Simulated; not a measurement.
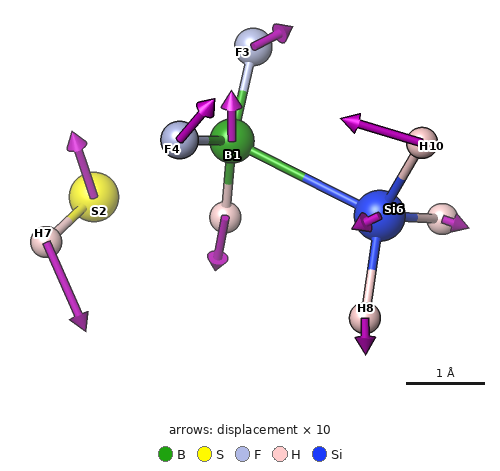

A constrained relaxation of BSiH5SF2. The starting structure is drawn; purple arrows show the displacements, 10 times their true length. The two geometries are superimposed by the best rigid fit.

The picture is a ball-and-stick view, seen at a tilt.

The reaction that was planned forms B1–Si6, S2–H5 and breaks B1–S2, H5–Si6 (atoms numbered from 1 in input order).

All numbers below come from RKS PBE0-D4/def2-SVP.

Input
```yaml
crystal:
  periodic: [false, false, false]
  atoms:
    - {symbol: B, position_ang: [0.127800, -0.713800, -0.118200]}
    - {symbol: S, position_ang: [1.253000, -0.518400, -2.281300]}
    - {symbol: F, position_ang: [-0.755300, -1.686200, -0.379600]}
    - {symbol: F, position_ang: [1.166000, -1.094300, 0.648000]}
    - {symbol: H, position_ang: [0.262900, 0.248700, -0.872200]}
    - {symbol: Si, position_ang: [-0.948700, 0.826500, 0.966100]}
    - {symbol: H, position_ang: [2.403700, -0.312700, -1.650500]}
    - {symbol: H, position_ang: [-0.054100, 1.917400, 1.346500]}
    - {symbol: H, position_ang: [-2.106500, 1.287500, 0.206800]}
    - {symbol: H, position_ang: [-1.348800, 0.045300, 2.134500]}
basis:
  gaussian: {orbitals: def2-SVP}
hamiltonian: {xc: pbe0, dispersion: d4}
relax: {f_tol: 0.04, max_steps: 150, escape_saddle: false, constraints: [{distance: [0, 5]}, {distance: [1, 4]}, {distance: [0, 1]}, {distance: [4, 5]}]}
```

Run as
```bash
dft run in.yaml --threads 4 --pin off --events-out ev --progress --plain --max-ram 9574MiB
```

Describe the change and its energy.

Over 4 accepted moves (5 points after the start) the energy falls by 0.226 eV. Largest force component left free by the constraints: 2.1 eV/Å at the start, 0.039 eV/Å at the end. The line search rejected the trial step at point 3 of the run, counted from 0. H7 moves most after the best rigid fit: 0.13 Å. Largest moves by element: H 0.13 Å, S 0.10 Å, F 0.09 Å, B 0.07 Å, Si 0.05 Å. Some distances before and after: B1–H5 1.230 → 1.391 Å, Si6–H10 1.461 → 1.492 Å, S2–H7 1.328 → 1.354 Å. Bond angles that change, for instance: B1–Si6–H10 99.0° → 93.2°, F3–B1–F4 114.5° → 118.9°, B1–Si6–H8 110.9° → 114.3°. Cost: 11 s on 4 threads of Arm Neoverse V2, on a shared host.
